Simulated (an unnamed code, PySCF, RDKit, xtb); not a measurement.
# Isomers of ZrH2Br2O2, a sample narrowed down

Which of a sample of isomers of ZrH2Br2O2 is the most stable in the gas at 298.15 K, and what are its properties? The sample is small against all isomers, and the most stable one of this formula need not be in it. One structure proposed beforehand is put among the starts (marked given), to see whether the search confirms or beats it.

The funnel: GFN2-xTB relaxations, single points with a density functional, relaxations at PBE0-D4/def2-SVP, harmonic vibrations (at GFN2-xTB), and a last energy at a higher level. All values are calculated.

2 further runs of the same task are left out: 1 for a known fault of the program, 1 set aside as unsound or not needed.

**1. Candidates**

Isomers were drawn by moving bonds and hydrogen atoms under normal valences; this is a sample, not all of them. O–O, O–halogen and N–halogen bonds and N–N–N chains are not drawn. That gives 1 candidate.

```csv
label,SMILES,spin
c323,[OH][Zr]([OH])([Br])[Br],singlet
```

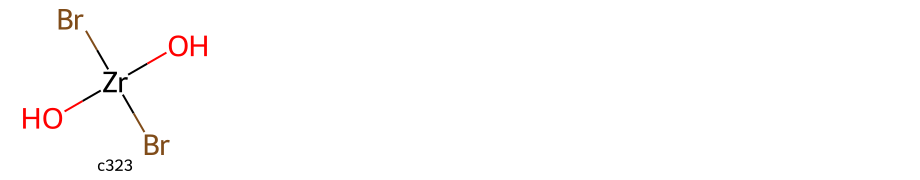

Structural formulas of the candidates.

Candidates are built by distance geometry, with a force field where one applies, in up to four conformers (letters a to d). 5 more come from a given structure, shaken or with two atoms exchanged.

**2. First filter: tight binding**

All 9 starts are relaxed the same way. One of them, c966 (given structure shaken), in full:

start.xyz reads:

```xyz
7
c966
Br    -1.242884    -1.391304    -1.645738
Br     0.840135     1.987546    -1.281368
O     -1.416637     0.475743     0.715003
O      1.161484    -0.418433     0.686881
Zr     0.256198     0.329694    -0.543806
H     -1.877282     1.051034     1.760617
H      1.567975    -2.065130     0.401271
```

The run is started by

```console
$ xtb start.xyz --gfn 2 --opt
```

The log of the run (excerpt; [...] marks lines left out):

```text
* xtb version 6.7.1
[...]
          :  # basis functions                  40          :
[...]
          :  # electrons                        32          :
[...]
          :  Hamiltonian                  GFN2-xTB          :
[...]
          :  net charge                          0          :
          :  unpaired electrons                  0          :
[...]
   *** convergence criteria satisfied after 16 iterations ***
[...]
   *** GEOMETRY OPTIMIZATION CONVERGED AFTER 36 ITERATIONS ***
[...]
   *** convergence criteria satisfied after 3 iterations ***
[...]
         ::                     SUMMARY                     ::
         :::::::::::::::::::::::::::::::::::::::::::::::::::::
         :: total energy             -19.172296266724 Eh    ::
         :: gradient norm              0.000707934720 Eh/a0 ::
         :: HOMO-LUMO gap              3.372396004574 eV    ::
         ::.................................................::
         :: SCC energy               -19.259908483970 Eh    ::
         :: -> isotropic ES            0.111644575008 Eh    ::
         :: -> anisotropic ES         -0.018390515171 Eh    ::
         :: -> anisotropic XC         -0.032420464799 Eh    ::
         :: -> dispersion             -0.004852076135 Eh    ::
         :: repulsion energy           0.087612217246 Eh    ::
         :: add. restraining           0.000000000000 Eh    ::
         :: total charge              -0.000000000000 e     ::
         :::::::::::::::::::::::::::::::::::::::::::::::::::::
[...]
        16        2.0000           -0.4238215             -11.5328 (HOMO)
        17                         -0.2998883              -8.1604 (LUMO)
[...]
     #   Z          covCN         q      C6AA      α(0)
     1  35          0.763    -0.247   191.392    22.304
     2  35          0.763    -0.248   191.412    22.305
     3   8          1.508    -0.682    27.340     7.052
     4   8          1.508    -0.682    27.340     7.051
     5  40          2.942     1.245    98.493    23.881
     6   1          0.816     0.307     0.698     1.311
     7   1          0.816     0.307     0.698     1.311
[...]
     #   Z sym  total        # sym  WBO       # sym  WBO       # sym  WBO
 ---------------------------------------------------------------------------
     1  35      1.228 --     5      1.082
     2  35      1.227 --     5      1.081
     3   8      1.928 --     5      0.957     6      0.855
     4   8      1.928 --     5      0.956     7      0.855
     5  40      4.165 --     1      1.082     2      1.081     3      0.957
                             4      0.956
     6   1      0.906 --     3      0.855
     7   1      0.906 --     4      0.855
 ---------------------------------------------------------------------------
[...]
molecular dipole:
                 x           y           z       tot (Debye)
 q only:        0.065      -0.264       1.081
   full:        0.247      -0.838       3.581       9.369
molecular quadrupole (traceless):
[...]
          | TOTAL ENERGY              -19.172296266724 Eh   |
          | GRADIENT NORM               0.000707934720 Eh/α |
          | HOMO-LUMO GAP               3.372396004574 eV   |
           -------------------------------------------------
[...]
```

Hardware: 2 threads of Arm Neoverse V2, shared host.

**3. Distinct minima at GFN2-xTB**

9 of the 9 relaxations converged; the search merged 8 into others by its test of bonds and energy. 1 distinct structure remains:

```csv
label,start,SMILES after,spin,energy (kcal/mol)
c424,altered,[OH][Zr]([OH])([Br])[Br],singlet,0.0
```

**4. Single points on the low minima**

A choice of the minima (the low ones first, few conformers of a pattern, up to a cap) and the lowest that fell apart get a single point at r2SCAN-D4/def2-SVP on the tight-binding geometry, and one at HF/STO-3G for comparison. Some singlets are also tried as triplets at the same geometry (label ending in t). The first, c424:

input.yaml reads:

```yaml
basis:
  gaussian:
    orbitals: def2-SVP
crystal:
  periodic: [false, false, false]
  atoms:
    - {symbol: Br, position_ang: [-1.146117, -1.100600, -1.784508]}
    - {symbol: Br, position_ang: [1.000113, 2.001779, -1.513893]}
    - {symbol: O, position_ang: [-1.231550, 1.024158, 1.023592]}
    - {symbol: O, position_ang: [1.438282, -0.781635, 0.586479]}
    - {symbol: Zr, position_ang: [0.039467, 0.232125, -0.045210]}
    - {symbol: H, position_ang: [-1.707537, 1.306515, 1.807049]}
    - {symbol: H, position_ang: [2.041852, -1.228219, 1.182230]}
hamiltonian:
  xc: r2scan
  dispersion: d4
scf:
  lower_state_search: off
output: {orbitals: {seedname: orbitals}}
```

The run is started by

```console
$ dft run input.yaml --threads 2 --pin off --max-ram 6090MiB --events-out events.jsonl --progress --plain --runs-dir runs
```

The log of the run (excerpt; [...] marks lines left out):

```text
Warning: RAYON_NUM_THREADS=2 ignored (pool sized by the plan → 2); use --threads N
Functional definition: r2SCAN
  name "r2SCAN"
[...]
1370 factors; their error is unknown
[...]
mean field -145485.69448055 eV, -5346.5006584146 hartree, gradient 5.2e-6 eV, S^2 0.000000; 0 other end points of the search recorded, 0 dependent functions left out
reference -145485.69451107 eV, -5346.5006595362 hartree; 50, 50 occupied and 83, 83 virtual orbitals, 1370 factors
Total energy: -145485.74580671 eV, -5346.5025446161 hartree
Checks for a lower state left out: stability, starts, cluster_reference, orbital_swaps, neighbouring_geometries, increment
```

Run time: 4.2 s. Hardware: 2 threads of Arm Neoverse V2, shared host; peak memory 0.18 GiB.

Relative energies in kcal/mol, each column from its lowest structure that stays in one piece:

```csv
label,SMILES,spin,GFN2-xTB,HF/STO-3G,r2SCAN-D4/def2-SVP
c424,[OH][Zr]([OH])([Br])[Br],singlet,0.0,0.0,0.0
c424t,[OH][Zr]([OH])([Br])[Br],triplet,–,–,114.6
```

**5. Relaxing the best candidates**

2 candidates are relaxed at PBE0-D4/def2-SVP (chosen among the lowest in one piece, with other spins of them). The first, c424:

input.yaml, as its differences from that of step 4:

```diff
@@ -1,4 +1 @@
-basis:
-  gaussian:
-    orbitals: def2-SVP
 crystal:
@@ -13,7 +10,6 @@
     - {symbol: H, position_ang: [2.041852, -1.228219, 1.182230]}
-hamiltonian:
-  xc: r2scan
-  dispersion: d4
-scf:
-  lower_state_search: off
-output: {orbitals: {seedname: orbitals}}
+basis:
+  gaussian: {orbitals: def2-SVP}
+hamiltonian: {xc: pbe0, dispersion: d4}
+scf: {lower_state_search: "off"}
+relax: {f_tol: 0.006}
```

The run is started by

```console
$ dft run input.yaml --threads 2 --pin off --max-ram 6090MiB --events-out events.jsonl --progress --plain --runs-dir runs
```

The log of the run (excerpt; [...] marks lines left out):

```text
Warning: RAYON_NUM_THREADS=2 ignored (pool sized by the plan → 2); use --threads N
[...]
Functional definition: PBE0
  name "PBE0"
[...]
1396 factors; integrals over basis functions are off by at most 1.6e-4 eV
[...]
mean field -145466.43083773 eV, -5345.7927325985 hartree, gradient 2.6e-6 eV, S^2 0.000000; 0 other end points of the search recorded, 0 dependent functions left out
[...]
reference -145466.43089946 eV, -5345.7927348670 hartree; 50, 50 occupied and 83, 83 virtual orbitals, 1396 factors
relax step   1: F+E_penalty+E_count = -145466.62389255 eV  Δ(F+E_penalty+E_count) = +0.000e0 eV  max|allowed force component| = 2.986e0 eV/Å  Δτ_max = 0.0000 Å  (16 SCF iters, accepted)
[...]
relax step   7: F+E_penalty+E_count = -145466.93516958 eV  Δ(F+E_penalty+E_count) = -1.548e-3 eV  max|allowed force component| = 1.908e-2 eV/Å  Δτ_max = 0.0401 Å  (20 SCF iters, accepted)
[...]
relax step   8: F+E_penalty+E_count = -145466.93528832 eV  Δ(F+E_penalty+E_count) = -1.187e-4 eV  max|allowed force component| = 2.739e-3 eV/Å  Δτ_max = 0.0138 Å  (22 SCF iters, accepted)
Total energy: -145466.93534996 eV, -5345.8112730808 hartree
Atom 0 at    -1.243637    -1.249473    -1.758405 Å, force     0.000120     0.000348    -0.000108 eV/Å
Atom 1 at     1.100831     2.146851    -1.476887 Å, force    -0.000219    -0.000138    -0.000230 eV/Å
Atom 2 at    -1.161992     0.978479     1.073997 Å, force     0.000531    -0.000169    -0.000558 eV/Å
Atom 3 at     1.387239    -0.746402     0.653453 Å, force    -0.000194     0.000371    -0.000790 eV/Å
Atom 4 at     0.033541     0.258900    -0.201786 Å, force     0.000068    -0.000485     0.002739 eV/Å
Atom 5 at    -1.709444     1.297233     1.791722 Å, force    -0.000801     0.000493    -0.000614 eV/Å
Atom 6 at     2.027972    -1.231465     1.173645 Å, force     0.000494    -0.000421    -0.000438 eV/Å
Dipole moment:     0.064126    -0.115062     0.857352 e Å
Checks for a lower state left out: stability, starts, cluster_reference, orbital_swaps, neighbouring_geometries, increment
```

Run time: 35 s. Hardware: 2 threads of Arm Neoverse V2, shared host; peak memory 0.34 GiB.

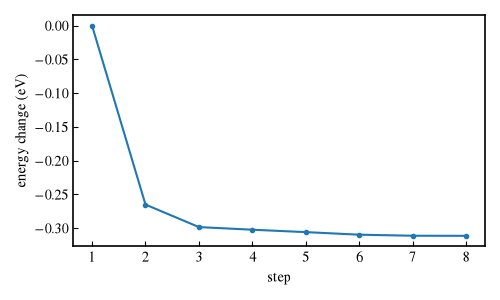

Energy along the run, all evaluated steps.

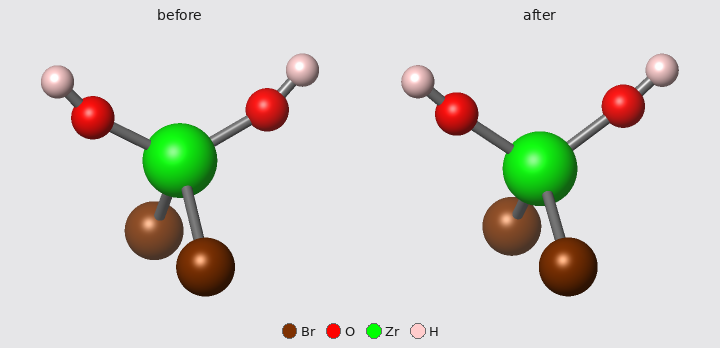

Before and after, at one scale.

After the run. Bond lengths: Br1–Zr5 2.516 Å, Br2–Zr5 2.516 Å, O3–Zr5 1.891 Å, O4–Zr5 1.891 Å, O3–H6 0.957 Å, O4–H7 0.957 Å. Angles: Br1–Zr5–Br2 110.6°, Br1–Zr5–O3 108.9°, Br1–Zr5–O4 108.9°, Br2–Zr5–O3 108.9°, Br2–Zr5–O4 108.9°, O3–Zr5–O4 110.5°, Zr5–O3–H6 173.8°, Zr5–O4–H7 174.0°.

**6. The relaxed candidates**

```csv
label,spin,r2SCAN-D4/def2-SVP (kcal/mol),"PBE0-D4/def2-SVP, relaxed (kcal/mol)",time
c424,singlet,0.0,0.0,35 s
c424t,triplet,114.6,80.7,2.1 min
```

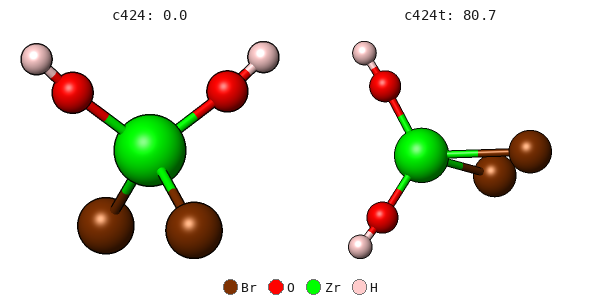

The relaxed structures, with energies at PBE0-D4/def2-SVP in kcal/mol.

**7. Harmonic analysis of the finalists**

The lowest few go on as finalists. In this search the thermal terms come from GFN2-xTB at its own nearest minimum. The first, c424:

start.xyz reads:

```xyz
7
c424
Br    -1.243637    -1.249473    -1.758405
Br     1.100831     2.146851    -1.476887
O     -1.161992     0.978479     1.073997
O      1.387239    -0.746402     0.653453
Zr     0.033541     0.258900    -0.201786
H     -1.709444     1.297233     1.791722
H      2.027972    -1.231465     1.173645
```

The run is started by

```console
$ xtb start.xyz --gfn 2 --ohess tight
```

The log of the run (excerpt; [...] marks lines left out):

```text
* xtb version 6.7.1
[...]
          :  # basis functions                  40          :
[...]
          :  # electrons                        32          :
[...]
          :  Hamiltonian                  GFN2-xTB          :
[...]
          :  net charge                          0          :
          :  unpaired electrons                  0          :
[...]
   *** convergence criteria satisfied after 13 iterations ***
[...]
   *** GEOMETRY OPTIMIZATION CONVERGED AFTER 16 ITERATIONS ***
[...]
   *** convergence criteria satisfied after 3 iterations ***
[...]
         ::                     SUMMARY                     ::
         :::::::::::::::::::::::::::::::::::::::::::::::::::::
         :: total energy             -19.172303983880 Eh    ::
         :: gradient norm              0.000104940405 Eh/a0 ::
         :: HOMO-LUMO gap              3.373575374632 eV    ::
         ::.................................................::
         :: SCC energy               -19.259953688599 Eh    ::
         :: -> isotropic ES            0.111635101415 Eh    ::
         :: -> anisotropic ES         -0.018508063956 Eh    ::
         :: -> anisotropic XC         -0.032605660991 Eh    ::
         :: -> dispersion             -0.004854448014 Eh    ::
         :: repulsion energy           0.087649704719 Eh    ::
         :: add. restraining           0.000000000000 Eh    ::
         :: total charge              -0.000000000000 e     ::
         :::::::::::::::::::::::::::::::::::::::::::::::::::::
[...]
        16        2.0000           -0.4237223             -11.5301 (HOMO)
        17                         -0.2997458              -8.1565 (LUMO)
[...]
     #   Z          covCN         q      C6AA      α(0)
     1  35          0.763    -0.247   191.394    22.304
     2  35          0.763    -0.247   191.394    22.304
     3   8          1.508    -0.682    27.348     7.053
     4   8          1.508    -0.682    27.348     7.053
     5  40          2.941     1.245    98.495    23.881
     6   1          0.816     0.307     0.698     1.311
     7   1          0.816     0.307     0.698     1.311
[...]
          | TOTAL ENERGY              -19.172303983886 Eh   |
          | TOTAL ENTHALPY            -19.137434250908 Eh   |
          | TOTAL FREE ENERGY         -19.185229105753 Eh   |
          | GRADIENT NORM               0.000104930699 Eh/α |
[...]
```

Hardware: 2 threads of Arm Neoverse V2, shared host.

**8. Thermal terms of the finalists**

As xtb prints them, at 298.15 K, with its own treatment of low modes:

```csv
label,SMILES,spin,lowest mode (cm⁻¹),zero-point (kcal/mol),G − E (kcal/mol)
c424,[OH][Zr]([OH])([Br])[Br],singlet,69,15.3,-8.1
c424t,[OH][Zr]([OH])([Br])[Br] ‡,triplet,48,14.7,-9.1
```

‡ marks the bonded skeleton alone, with all bonds drawn single: no Lewis structure was assigned that passes a check against the bond lengths.

**9. Last filter: a higher level**

Single points at CCSD(T)/def2-SVP + MP2/def2-TZVPP - MP2/def2-SVP on the refined geometries decide the order.

c424, CCSD(T)/def2-SVP:

input.yaml reads:

```yaml
crystal:
  periodic: [false, false, false]
  atoms:
    - {symbol: Br, position_ang: [-1.243637, -1.249473, -1.758405]}
    - {symbol: Br, position_ang: [1.100831, 2.146851, -1.476887]}
    - {symbol: O, position_ang: [-1.161992, 0.978479, 1.073997]}
    - {symbol: O, position_ang: [1.387239, -0.746402, 0.653453]}
    - {symbol: Zr, position_ang: [0.033541, 0.258900, -0.201786]}
    - {symbol: H, position_ang: [-1.709444, 1.297233, 1.791722]}
    - {symbol: H, position_ang: [2.027972, -1.231465, 1.173645]}
basis:
  gaussian: {orbitals: def2-SVP}
correlation: {method: ccsd_t, frozen_orbitals: {Zr: 0, H: 0, Br: 9, O: 1}}
```

The run is started by

```console
$ dft run input.yaml --threads 2 --pin off --max-ram 6090MiB --events-out events.jsonl --progress --plain --runs-dir runs
```

The log of the run (excerpt; [...] marks lines left out):

```text
Warning: RAYON_NUM_THREADS=2 ignored (pool sized by the plan → 2); use --threads N
Functional definition: HF
  name "HF"
[...]
1304 factors; integrals over basis functions are off by at most 5.1e-4 eV
[...]
mean field -145358.05062664 eV, -5341.8098333035 hartree, gradient 1.7e-6 eV, S^2 0.000000; 0 other end points of the search recorded, 0 dependent functions left out
20 core orbitals not correlated: weight in the atoms' cores, before any rotation towards them, 1.000 or more for the frozen orbitals, at most 0.000 for the correlated occupied ones
reference -145358.05062664 eV, -5341.8098333035 hartree; 30, 30 occupied and 83, 83 virtual orbitals, 1304 factors
second order -29.48008216 eV of doubles, -0.00000000 eV of singles
cycle   1  -28.66599530 eV  change    8.1e-1 eV  update   1.6e-1
[...]
cycle   9  -29.51144018 eV  change   -6.3e-5 eV  update   3.7e-5
perturbative correction -0.85272622 eV, -0.0313371105 hartree
Total energy: -145388.41479303 eV, -5342.9256958369 hartree
```

Run time: 65 s. Hardware: 2 threads of Arm Neoverse V2, shared host; peak memory 0.99 GiB.

**10. c424 at MP2/def2-TZVPP**

input.yaml, as its differences from that of step 9:

```diff
@@ -11,3 +11,3 @@
 basis:
-  gaussian: {orbitals: def2-SVP}
-correlation: {method: ccsd_t, frozen_orbitals: {Zr: 0, H: 0, Br: 9, O: 1}}
+  gaussian: {orbitals: def2-TZVPP}
+correlation: {method: mp2, frozen_orbitals: {Zr: 0, H: 0, Br: 9, O: 1}}
```

The run is started by

```console
$ dft run input.yaml --threads 2 --pin off --max-ram 6090MiB --events-out events.jsonl --progress --plain --runs-dir runs
```

The log of the run:

```text
Warning: RAYON_NUM_THREADS=2 ignored (pool sized by the plan → 2); use --threads N
[... 2 set-up lines as earlier in the session ...]
  exchange = exact_x
  correlation = 0
1604 factors; integrals over basis functions are off by at most 5.6e-4 eV
mean field evaluation 1: about -145374.3795 eV, gradient 5.9e1 eV
mean field evaluation 2: about -145374.5425 eV, gradient 5.9e1 eV
mean field evaluation 4: about -145380.6752 eV, gradient 3.1e0 eV
mean field evaluation 8: about -145380.7324 eV, gradient 2.5e-1 eV
mean field -145380.73271150 eV, -5342.6433845478 hartree, gradient 3.0e-6 eV, S^2 0.000000; 0 other end points of the search recorded, 0 dependent functions left out
20 core orbitals not correlated: weight in the atoms' cores, before any rotation towards them, 1.000 or more for the frozen orbitals, at most 0.000 for the correlated occupied ones
reference -145380.73271150 eV, -5342.6433845478 hartree; 30, 30 occupied and 192, 192 virtual orbitals, 1604 factors
second order -37.51239490 eV of doubles, -0.00000000 eV of singles
Total energy: -145418.24510640 eV, -5344.0219396335 hartree
```

Wall time 9.9 s (2 threads of Arm Neoverse V2, shared host); peak memory 0.7 GiB.

**11. c424t at CCSD(T)/def2-SVP**

input.yaml reads:

```yaml
crystal:
  periodic: [false, false, false]
  atoms:
    - {symbol: Br, position_ang: [-0.920825, -0.649579, -2.265652]}
    - {symbol: Br, position_ang: [0.695110, 1.691787, -2.072411]}
    - {symbol: O, position_ang: [-1.219947, 0.998386, 1.315476]}
    - {symbol: O, position_ang: [1.479072, -0.827386, 0.871142]}
    - {symbol: Zr, position_ang: [0.058135, 0.213093, 0.134991]}
    - {symbol: H, position_ang: [-1.820652, 1.361382, 1.965218]}
    - {symbol: H, position_ang: [2.163617, -1.333560, 1.306973]}
basis:
  gaussian:
    orbitals: def2-SVP
magnetization:
  spin_polarized: true
  initial_magnetization: 2
correlation:
  method: ccsd_t
  frozen_orbitals: {Zr: 0, H: 0, Br: 9, O: 1}
scf:
  omitted_lower_state_checks: [cluster_reference]
```

The run is started by

```console
$ dft run input.yaml --threads 2 --pin off --max-ram 6090MiB --events-out events.jsonl --progress --plain --runs-dir runs
```

The log of the run (excerpt; [...] marks lines left out):

```text
Warning: RAYON_NUM_THREADS=2 ignored (pool sized by the plan → 2); use --threads N
[... 2 set-up lines as earlier in the session ...]
[...]
1298 factors; integrals over basis functions are off by at most 5.2e-4 eV
[...]
mean field -145354.77438689 eV, -5341.6894337134 hartree, gradient 3.2e-6 eV, S^2 2.018824; 8 other end points of the search recorded, 0 dependent functions left out
20 core orbitals not correlated: weight in the atoms' cores, before any rotation towards them, 1.000 or more for the frozen orbitals, at most 0.000 for the correlated occupied ones
reference -145354.77438689 eV, -5341.6894337134 hartree; 31, 29 occupied and 82, 84 virtual orbitals, 1298 factors
second order -28.77290467 eV of doubles, -0.00000000 eV of singles
cycle   1  -28.27166522 eV  change    5.0e-1 eV  update   1.5e-1
[...]
cycle  13  -29.09988848 eV  change    2.2e-5 eV  update   1.8e-5
perturbative correction -0.78343032 eV, -0.0287905332 hartree
Total energy: -145384.65770569 eV, -5342.7876254236 hartree
Checks for a lower state left out: cluster_reference
```

Wall time 5.5 min (2 threads of Arm Neoverse V2, shared host); peak memory 2.6 GiB.

(Continued in part 2 of 2.)
